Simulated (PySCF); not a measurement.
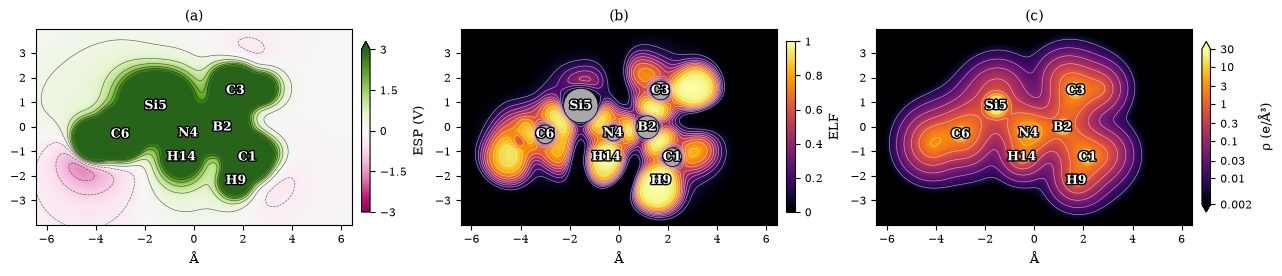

C3H10BN2Si (SMILES [H]/N=[C]\[SiH2]NB(C)C) (doublet). (a) molecular electrostatic potential; (b) ELF; (c) total electron density on the plane of atoms Si5, N4 and H14. Grey discs cover the atomic cores in the ELF map.

Geometry: GFN2-xTB.

Computed with UKS B3LYP, pcH-1 on B C H N Si, non-relativistic, mean-field spin-orbit, GIAO (PySCF).

Input

```
{"job": {"kind": "epr", "basis": "pcH-1"}, "charge": 0, "multiplicity": 2}
C     -1.998636     1.356899     0.852476
B     -1.098466     0.271416     0.122735
C     -1.749975    -0.792110    -0.857658
N      0.286074     0.247605     0.343644
Si     1.502960    -0.825923    -0.285894
C      3.020669    -0.200128     0.595765
N      4.184501     0.129672     0.552742
H     -2.572610     0.887371     1.651222
H     -1.427036     2.167087     1.302286
H     -2.726562     1.800175     0.175659
H     -2.830878    -0.857367    -0.759076
H     -1.540666    -0.526276    -1.893208
H     -1.340740    -1.788985    -0.706625
H      0.639635     0.939856     0.990505
H      1.455405    -0.783287    -1.757264
H      1.363360    -2.204153     0.196953
H      4.825965     0.190179    -0.235249
```

Run with:

```sh
OMP_NUM_THREADS=1 python probes_run.py task.json out
```

Read the bonding off the picture.

- Atoms in the plane: C, B, N, Si and H.
- B–N (1.40 Å): ρ is about 1.9 e/Å³ halfway; the ELF peaks at about 0.95 between the atoms (a polar covalent bond).
- C–B (1.59 Å): the density is about 1.4 e/Å³ at the midpoint; the ELF peaks at about 1 between the atoms (a covalent bond).
- Si–N (1.74 Å): the density is about 1.1 e/Å³ at the midpoint; the ELF peaks at about 0.90 between the atoms; a shared but strongly polarised pair.
- C–Si (1.86 Å): ρ is about 0.9 e/Å³ halfway; the ELF peaks at about 0.95 between the atoms (localised, covalent bonding).
- N–H (1.01 Å): ρ is about 2.8 e/Å³ halfway; the ELF climbs to about 1 towards the hydrogen, as it does in any bond to H: a covalent bond by its length.
- The ELF also peaks beside N7, away from the bonds: non-bonding electrons, paired or unpaired.
- Outside the dense part of the molecule the potential is most negative (−1.6 V) near N7, which lies off the plane.

Cost: the PySCF run behind this (17 atoms in its input) took 1.7 min on one thread of Arm Neoverse V2, with a peak memory of 1 GiB. The host was shared, so the time is rough.
